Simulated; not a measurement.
**Run report: CH4Cl2Sn, nudged elastic band**

The run: nudged elastic band of CH4Cl2Sn. Method and program: RKS PBE0/def2-SVP.

One setting was made poor on purpose. It belongs to a series of runs on one base structure; here: band between the two ends.

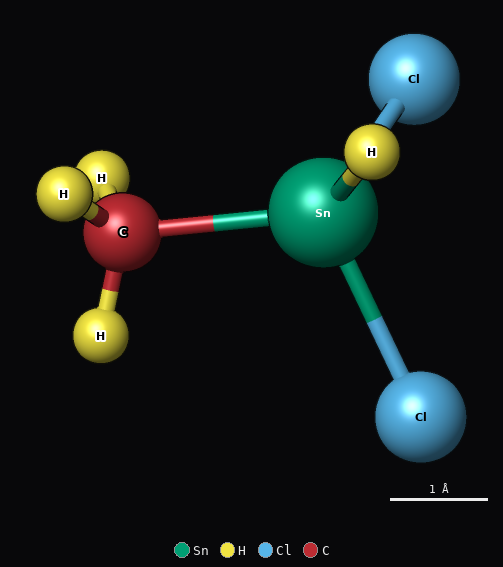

*The input geometry (ball-and-stick view, seen at a tilt). Sticks mark near contacts.*

Bond lengths as drawn: Cl–Sn 2.35 Å, C–H 1.10 Å, C–Sn 2.13 Å and H–Sn 1.71 Å.

Input
```yaml
crystal:
  periodic: [false, false, false]
  atoms:
    - { symbol: Sn, position_ang: [0.092681, -0.078625, 0.31019] }
    - { symbol: H, position_ang: [0.002197, 0.119549, 2.003333] }
    - { symbol: Cl, position_ang: [2.376712, -0.16369, -0.245274] }
    - { symbol: Cl, position_ang: [-0.759273, 1.888486, -0.657279] }
    - { symbol: C, position_ang: [-0.876909, -1.726534, -0.631982] }
    - { symbol: H, position_ang: [-1.434821, -2.310847, 0.111999] }
    - { symbol: H, position_ang: [-1.56439, -1.331502, -1.390865] }
    - { symbol: H, position_ang: [-0.114198, -2.355537, -1.109722] }
basis:
  gaussian: { orbitals: def2-SVP }
hamiltonian:
  xc: pbe0
neb:
  order_check: false
  images: 7
  f_tol: 0.05
  max_iterations: 60
  initial_path: linear
  final_atoms:
    - { symbol: Sn, position_ang: [-1.07031248, -0.25342489, 0.99995169] }
    - { symbol: H, position_ang: [1.38503924, 0.66917852, 0.22061891] }
    - { symbol: Cl, position_ang: [1.86506504, -0.29157849, 1.00978961] }
    - { symbol: Cl, position_ang: [-0.33059922, 1.60209831, -0.5035634] }
    - { symbol: C, position_ang: [-1.02487887, -1.73281886, -0.62061274] }
    - { symbol: H, position_ang: [-0.92131072, -2.75346578, -0.2195113] }
    - { symbol: H, position_ang: [-1.97718125, -1.67374025, -1.17467505] }
    - { symbol: H, position_ang: [-0.20382273, -1.52494856, -1.32159772] }
```

Launch command:
```bash
dft run input.yaml --threads 2 --pin off --max-ram 3072MiB --backend cpu --events-out ev --progress --plain --runs-dir out
```

What the program printed
```
Engine: dft, aarch64-unknown-linux-gnu
Functional definition: PBE0
  parameter a = 0.25
  parameter kappa = 0.804
  parameter beta = 0.06672455060314922
  exchange = (1 - a)*pbe_x(kappa = kappa, mu = beta*pi^2/3) + a*exact_x
  correlation = pbe_c(beta = beta)
1089 factors; integrals over basis functions are off by at most 3.2e-4 eV
mean field evaluation 1: about -31958.5575 eV, gradient 4.3e1 eV
mean field evaluation 2: about -31955.9086 eV, gradient 5.1e1 eV
mean field evaluation 4: about -31963.2107 eV, gradient 1.3e0 eV
mean field evaluation 8: about -31963.2445 eV, gradient 1.4e-2 eV
mean field -31963.24446604 eV, -1174.6275686616 hartree, gradient 1.8e-5 eV, S^2 0.000000; 0 other end points of the search recorded, 0 dependent functions left out
the calculation of the forces begins
reference -31963.24449429 eV, -1174.6275696998 hartree; 33, 33 occupied and 63, 63 virtual orbitals, 1089 factors
1091 factors; integrals over basis functions are off by at most 8.8e-4 eV
mean field evaluation 16: about -31956.7047 eV, gradient 4.7e1 eV
mean field evaluation 32: about -31962.4946 eV, gradient 2.1e-5 eV
mean field -31962.49458691 eV, -1174.6000111120 hartree, gradient 2.1e-5 eV, S^2 0.000000; 0 other end points of the search recorded, 0 dependent functions left out
[... from here on the field's lines of each further geometry are left out, up to the last ...]
NEB iter   1: max|band force component| = 1.419e1 eV/Å  barrier→ = 5.1456 eV  barrier← = 4.3957 eV  Δτ_max = 0.1979 Å  (237 SCF iters)
NEB iter   2: max|band force component| = 3.391e0 eV/Å  barrier→ = 2.5090 eV  barrier← = 1.7591 eV  Δτ_max = 0.1962 Å  (217 SCF iters)
NEB iter   3: max|band force component| = 1.602e0 eV/Å  barrier→ = 2.0132 eV  barrier← = 1.2633 eV  Δτ_max = 0.2000 Å  (206 SCF iters)
NEB iter   4: max|band force component| = 1.121e0 eV/Å  barrier→ = 1.7579 eV  barrier← = 1.0080 eV  Δτ_max = 0.1987 Å  (206 SCF iters)
NEB iter   5: max|band force component| = 2.442e0 eV/Å  barrier→ = 1.6073 eV  barrier← = 0.8574 eV  Δτ_max = 0.1036 Å  (204 SCF iters)
NEB iter   6: max|band force component| = 5.722e-1 eV/Å  barrier→ = 1.6070 eV  barrier← = 0.8572 eV  Δτ_max = 0.1340 Å  (212 SCF iters)
NEB iter   7: max|band force component| = 1.158e0 eV/Å  barrier→ = 1.7781 eV  barrier← = 1.0282 eV  Δτ_max = 0.0681 Å  (207 SCF iters)
NEB iter   8: max|band force component| = 8.792e-1 eV/Å  barrier→ = 1.7927 eV  barrier← = 1.0428 eV  Δτ_max = 0.0680 Å  (204 SCF iters)
NEB iter   9: max|band force component| = 3.304e-1 eV/Å  barrier→ = 1.8407 eV  barrier← = 1.0908 eV  CI = image 3  Δτ_max = 0.1359 Å  (210 SCF iters)
NEB iter  10: max|band force component| = 2.600e-1 eV/Å  barrier→ = 1.8430 eV  barrier← = 1.0931 eV  CI = image 3  Δτ_max = 0.1369 Å  (211 SCF iters)
NEB iter  11: max|band force component| = 9.975e-2 eV/Å  barrier→ = 1.8424 eV  barrier← = 1.0925 eV  CI = image 3  Δτ_max = 0.1977 Å  (191 SCF iters)
NEB iter  12: max|band force component| = 2.348e-1 eV/Å  barrier→ = 1.8421 eV  barrier← = 1.0922 eV  CI = image 3  Δτ_max = 0.1011 Å  (190 SCF iters)
NEB iter  13: max|band force component| = 3.424e-1 eV/Å  barrier→ = 1.8420 eV  barrier← = 1.0921 eV  CI = image 3  Δτ_max = 0.0500 Å  (190 SCF iters)
NEB iter  14: max|band force component| = 6.477e-2 eV/Å  barrier→ = 1.8418 eV  barrier← = 1.0920 eV  CI = image 3  Δτ_max = 0.0490 Å  (207 SCF iters)
NEB iter  15: max|band force component| = 4.549e-2 eV/Å  barrier→ = 1.8417 eV  barrier← = 1.0918 eV  CI = image 3  Δτ_max = 0.0277 Å  (213 SCF iters)
NEB iter  16: max|band force component| = 7.057e-2 eV/Å  barrier→ = 1.8414 eV  barrier← = 1.0915 eV  CI = image 3  Δτ_max = 0.0833 Å  (31 SCF iters)
NEB iter  17: max|band force component| = 7.672e-2 eV/Å  barrier→ = 1.8411 eV  barrier← = 1.0913 eV  CI = image 3  Δτ_max = 0.0413 Å  (210 SCF iters)
NEB iter  18: max|band force component| = 5.117e-2 eV/Å  barrier→ = 1.8409 eV  barrier← = 1.0910 eV  CI = image 3  Δτ_max = 0.0414 Å  (212 SCF iters)
NEB iter  19: max|band force component| = 5.635e-2 eV/Å  barrier→ = 1.8406 eV  barrier← = 1.0907 eV  CI = image 3  Δτ_max = 0.0208 Å  (206 SCF iters)
NEB iter  20: max|band force component| = 2.759e-2 eV/Å  barrier→ = 1.8404 eV  barrier← = 1.0905 eV  CI = image 3  Δτ_max = 0.0280 Å  (205 SCF iters)
NEB iter  21: max|band force component| = 5.657e-2 eV/Å  barrier→ = 1.8401 eV  barrier← = 1.0903 eV  CI = image 3  Δτ_max = 0.0414 Å  (31 SCF iters)
NEB iter  22: max|band force component| = 2.629e-2 eV/Å  barrier→ = 1.8399 eV  barrier← = 1.0900 eV  CI = image 3  Δτ_max = 0.0295 Å  (204 SCF iters)
NEB iter  23: max|band force component| = 7.313e-2 eV/Å  barrier→ = 1.8396 eV  barrier← = 1.0897 eV  CI = image 3  Δτ_max = 0.0764 Å  (31 SCF iters)
NEB iter  24: max|band force component| = 3.176e-2 eV/Å  barrier→ = 1.8394 eV  barrier← = 1.0895 eV  CI = image 3  Δτ_max = 0.0259 Å  (202 SCF iters)
the calculation of the forces begins
reference -31962.39706939 eV, -1174.5964274094 hartree; 33, 33 occupied and 63, 63 virtual orbitals, 1095 factors
1091 factors; integrals over basis functions are off by at most 7.4e-4 eV
mean field evaluation 1248: about -31961.4050 eV, gradient 2.8e-1 eV
mean field -31961.40529883 eV, -1174.5599805134 hartree, gradient 1.1e-5 eV, S^2 0.000000; 1 other end points of the search recorded, 0 dependent functions left out
the calculation of the forces begins
reference -31961.40532620 eV, -1174.5599815192 hartree; 33, 33 occupied and 63, 63 virtual orbitals, 1091 factors
NEB iter  25: max|band force component| = 4.152e-2 eV/Å  barrier→ = 1.8392 eV  barrier← = 1.0893 eV  CI = image 3  Δτ_max = 0.0000 Å  (218 SCF iters)
```

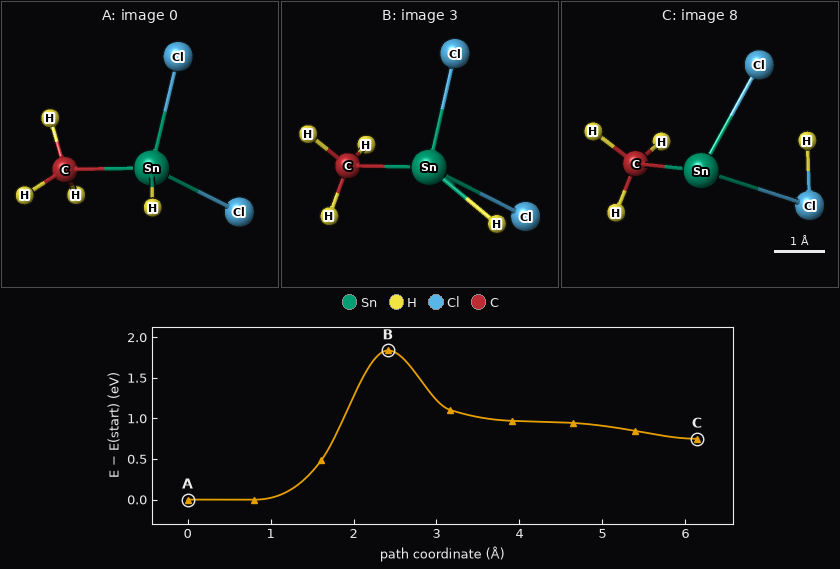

*Images of the last band (counted from 0; ball-and-stick, seen at a tilt) above the energy along the path; the line is a cubic interpolation that uses the forces.*

The highest image is number 3, 1.839 eV above the start and 1.089 eV above the end (the climbing image); the end lies 0.750 eV above the start. The path is 6.14 Å long. The band converged in 25 iterations.

```
Total energy: -31961.40532620 eV, -1174.5599815192 hartree
Atom 0 at    -0.503897    -0.024523     0.488721 Å, force    -0.000388     0.000325    -0.004206 eV/Å
Atom 1 at     0.582094     0.052232     1.911826 Å, force    -0.000281    -0.000178     0.000801 eV/Å
Atom 2 at     2.041885    -0.479853     1.079511 Å, force    -0.000366    -0.000948     0.001286 eV/Å
Atom 3 at    -0.465719     1.851953    -0.958961 Å, force     0.000631    -0.000234     0.000365 eV/Å
Atom 4 at    -0.936567    -1.644529    -0.860699 Å, force     0.005846     0.004007     0.005499 eV/Å
Atom 5 at    -1.021857    -2.584817    -0.299874 Å, force    -0.000092    -0.000470    -0.001669 eV/Å
Atom 6 at    -1.871325    -1.427534    -1.395453 Å, force    -0.001727    -0.003226     0.000238 eV/Å
Atom 7 at    -0.102615    -1.701630    -1.574671 Å, force    -0.003624     0.000724    -0.002315 eV/Å
Dipole moment:    -0.580049    -0.463247     0.118567 e Å
this run last wrote the band of iteration 25 to [file]; this run last wrote the band within `neb.f_tol` of iteration 24 to [file]
```

The last band as extended XYZ (Å, eV, eV/Å)
```
8
Properties=species:S:1:pos:R:3:forces:R:3 image=0 energy=-31963.24447
Sn    0.0927   -0.0786    0.3102    0.0007   0.0044   0.0017
H     0.0022    0.1195    2.0033    0.0022   0.0023  -0.0039
Cl    2.3767   -0.1637   -0.2453   -0.0041   0.0023  -0.0002
Cl   -0.7593    1.8885   -0.6573    0.0058   0.0103   0.0029
C    -0.8769   -1.7265   -0.6320    0.0052  -0.0217   0.0039
H    -1.4348   -2.3108    0.1120   -0.0045  -0.0082   0.0028
H    -1.5644   -1.3315   -1.3909   -0.0114   0.0093  -0.0113
H    -0.1142   -2.3555   -1.1097    0.0061   0.0014   0.0041
8
Properties=species:S:1:pos:R:3:forces:R:3 image=1 energy=-31963.24543
Sn    0.0621   -0.0838    0.3367    0.0054  -0.0010  -0.0010
H    -0.2259    0.1738    1.9991   -0.0075   0.0013   0.0006
Cl    2.3879   -0.3241    0.0838    0.0000  -0.0002  -0.0033
Cl   -0.5276    1.9019   -0.7771    0.0011  -0.0005   0.0018
C    -0.8782   -1.7039   -0.6805   -0.0038   0.0002   0.0043
H    -1.1171   -2.5063    0.0308    0.0027   0.0002   0.0003
H    -1.7966   -1.3385   -1.1591    0.0015   0.0016   0.0009
H    -0.1825   -2.0779   -1.4431    0.0007  -0.0015  -0.0036
8
Properties=species:S:1:pos:R:3:forces:R:3 image=2 energy=-31962.76232
Sn   -0.1114   -0.0834    0.4113    0.7489  -0.1446  -0.1474
H     0.1417    0.2438    2.0431   -1.0785   0.2627   0.3908
Cl    2.2292   -0.4999    0.6139    0.2221  -0.1406  -0.6527
Cl   -0.5207    1.8227   -0.9196    0.0379  -0.0206   0.1787
C    -0.9346   -1.6635   -0.7719    0.0719   0.0296   0.0597
H    -1.0291   -2.5902   -0.1932   -0.0102  -0.0177   0.0440
H    -1.8892   -1.3966   -1.2468    0.0506   0.1105   0.1428
H    -0.1639   -1.7915   -1.5464   -0.0428  -0.0793  -0.0159
8
Properties=species:S:1:pos:R:3:forces:R:3 image=3 energy=-31961.40530
Sn   -0.5039   -0.0245    0.4887   -0.0004   0.0003  -0.0042
H     0.5821    0.0522    1.9118   -0.0003  -0.0002   0.0008
Cl    2.0419   -0.4799    1.0795   -0.0004  -0.0009   0.0013
Cl   -0.4657    1.8520   -0.9590    0.0006  -0.0002   0.0004
C    -0.9366   -1.6445   -0.8607    0.0058   0.0040   0.0055
H    -1.0219   -2.5848   -0.2999   -0.0001  -0.0005  -0.0017
H    -1.8713   -1.4275   -1.3955   -0.0017  -0.0032   0.0002
H    -0.1026   -1.7016   -1.5747   -0.0036   0.0007  -0.0023
8
Properties=species:S:1:pos:R:3:forces:R:3 image=4 energy=-31962.13758
Sn   -0.9370    0.0170    0.5168   -0.2020   0.0328   0.0004
H     1.0362   -0.0763    2.1345    0.2494  -0.0209   0.0905
Cl    1.9525   -0.5003    1.3124   -0.0219  -0.0010   0.0814
Cl   -0.4989    1.8290   -0.9987   -0.0033  -0.0232  -0.0744
C    -0.9419   -1.6030   -0.9516   -0.0086   0.0151  -0.0227
H    -1.0143   -2.5759   -0.4409    0.0002   0.0071  -0.0269
H    -1.8283   -1.4657   -1.5916   -0.0025  -0.0455  -0.0519
H    -0.0463   -1.5835   -1.5905   -0.0114   0.0357   0.0036
8
Properties=species:S:1:pos:R:3:forces:R:3 image=5 energy=-31962.27334
Sn   -1.2185   -0.0573    0.5171   -0.0252  -0.0111   0.0147
H     1.5292    0.0914    2.4023    0.0404   0.0203   0.0290
Cl    1.6860   -0.5904    1.3206   -0.0226  -0.0180  -0.0058
Cl   -0.6506    1.7802   -0.9420    0.0070   0.0097  -0.0170
C    -0.9292   -1.6029   -1.0179   -0.0265   0.0125  -0.0068
H    -0.8950   -2.6108   -0.5764    0.0138  -0.0104  -0.0019
H    -1.7843   -1.5542   -1.7129   -0.0019  -0.0075  -0.0057
H    -0.0155   -1.4147   -1.6003    0.0149   0.0046  -0.0064
8
Properties=species:S:1:pos:R:3:forces:R:3 image=6 energy=-31962.29980
Sn   -1.3344   -0.2425    0.6313   -0.0149  -0.0156   0.0148
H     1.7076    0.4796    1.9124    0.0112   0.0251  -0.0371
Cl    1.6062   -0.7080    1.4205   -0.0220  -0.0070   0.0230
Cl   -0.6359    1.7355   -0.5794    0.0232  -0.0070   0.0181
C    -0.9413   -1.6315   -1.0267   -0.0156   0.0081  -0.0057
H    -0.8187   -2.6647   -0.6652    0.0094   0.0004  -0.0063
H    -1.8092   -1.6064   -1.7077    0.0072  -0.0014  -0.0052
H    -0.0523   -1.3207   -1.5947    0.0016  -0.0026  -0.0016
8
Properties=species:S:1:pos:R:3:forces:R:3 image=7 energy=-31962.39704
Sn   -1.3314   -0.3813    0.7651   -0.0149  -0.0396   0.0152
H     1.5895    0.6036    1.2834   -0.0597   0.0593  -0.1427
Cl    1.6289   -0.6688    1.5148   -0.0214  -0.0278   0.0658
Cl   -0.4541    1.6667   -0.2354    0.0821  -0.0027   0.0635
C    -0.9591   -1.6330   -1.0023   -0.0075  -0.0054   0.0002
H    -0.7897   -2.6811   -0.7068    0.0112   0.0100  -0.0141
H    -1.8581   -1.6023   -1.6425    0.0118   0.0076  -0.0013
H    -0.1039   -1.2626   -1.5858   -0.0017  -0.0014   0.0134
8
Properties=species:S:1:pos:R:3:forces:R:3 image=8 energy=-31962.49459
Sn   -1.2647   -0.5116    0.9331   -0.0001   0.0047  -0.0016
H     1.2564    0.5392    0.7692    0.0009  -0.0031   0.0011
Cl    1.6316   -0.5686    1.4082    0.0009   0.0021  -0.0019
Cl   -0.3477    1.6135   -0.0122   -0.0024  -0.0018   0.0014
C    -0.9208   -1.6184   -0.9307    0.0013  -0.0051   0.0031
H    -0.8537   -2.7011   -0.7393    0.0003  -0.0008  -0.0009
H    -1.7742   -1.4387   -1.6066   -0.0026   0.0026  -0.0025
H    -0.0049   -1.2730   -1.4313    0.0016   0.0013   0.0012
```

Results in brief

```tsv
quantity	value
outcome	converged
highest image above the start	1.839 eV
highest image above the end	1.089 eV
hardware	2 threads of Arm Neoverse V1, 24 GiB of memory available, shared host
wall time	7 min (CPU time 13 min)
peak memory	0.25 GiB
```

Remarks

A deliberately poor setting: straight start. Whether the highest image is a saddle point, and of what order, was not checked.
